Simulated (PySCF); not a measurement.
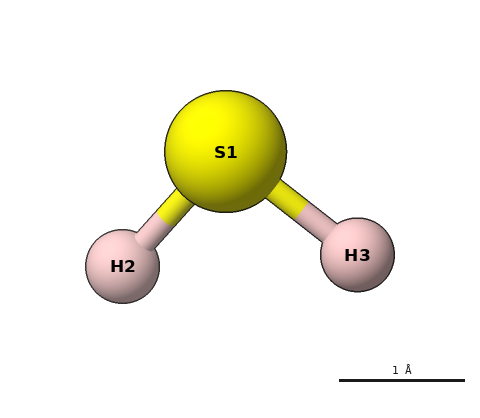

The view is orthographic, and the bar gives the scale. The computed structure is the end point of a PBE0-D4/def2-TZVP optimisation. No frequency run is at hand to confirm it as a minimum.

Write Cartesian coordinates in Å in the frame of the picture: x to the right, y up, z towards the viewer, origin at the mean of the atomic positions.

```xyz
3
H2S
S   -0.08   0.58   0.20
H   -0.90  -0.34  -0.32
H    0.98  -0.24   0.13
```

Timing: the PBE0-D4/def2-TZVP relaxation behind this (3 atoms in its input) took 1.9 s of wall time on 4 threads of Arm Neoverse V2. The host was shared with other jobs, which can slow a run.
